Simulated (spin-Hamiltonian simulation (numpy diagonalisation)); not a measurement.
# Magnetometry of isolated spins: Mn⁴⁺

Computed from a spin Hamiltonian for Mn⁴⁺ in a powder, as isolated centres without exchange between them. Spin S = 3/2; g = 2.0000; D = 238 MHz; E = 72.7 MHz. χ is taken as moment over field at 1 T.

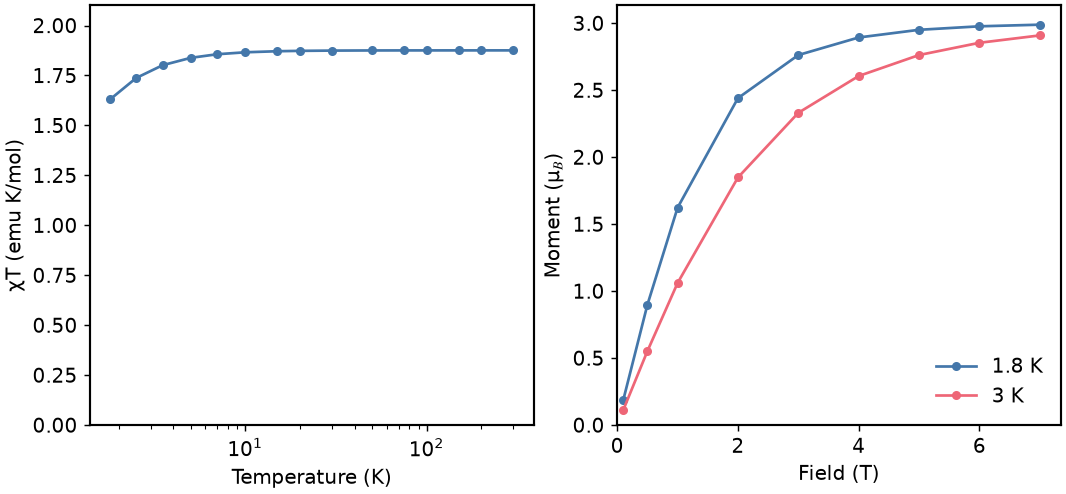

At 300 K χT is 1.876 emu K/mol, an effective moment of 3.87 μ_B. Free spins with S = 3/2 and these g values give the same: N_A μ_B² g² S(S + 1)/3k_B = 1.876. On cooling to 1.8 K it falls by 13 %. The field of 1 T used here begins to saturate the spins at such temperatures, which accounts for it. At 1.8 K and 7 T the moment is 2.99 μ_B, close to the saturation value g S = 3.00 μ_B.
